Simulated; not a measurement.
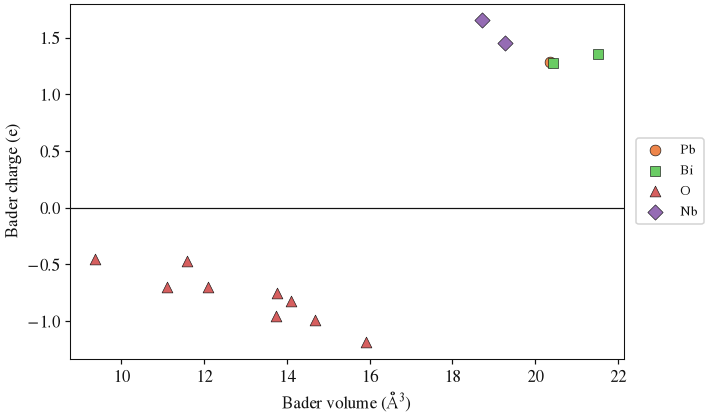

Bader charges of the atoms (positive: electrons lost), against the volumes of their basins.

System: Nb₂Bi₂PbO₉ (amorphous cell), 14 atoms in the cell.

Method: DFT with a composed functional (r2SCAN exchange, PBE correlation), PAW plane waves, no spin polarisation, 3×3×3 k mesh, 500 eV cutoff.

**What are the charges by element?**

The Bader charges are Nb from +1.46 to +1.66 e, Bi from +1.28 to +1.36 e, Pb +1.28 e and O from −1.19 to −0.45 e. Summed over the cell, Nb gives up most (3.1 e) and O takes most (7.0 e).

**Which atoms take the most room?**

Bi has the largest basins, 21.0 Å³ on average, and O the smallest, 12.9 Å³.

**Are all O atoms alike?**

The charges of the O atoms differ by up to 0.74 e, so they sit on unlike sites.

The atoms aren't at rest in this cell (largest force 5.4 eV/Å), so the relaxed material can differ. Spin-orbit coupling is left out, which matters for Bi and Pb.

Cost: the run behind this (14 atoms in its input) needed 3.1 min of wall time on one thread (processor not recorded). The program was a development build.
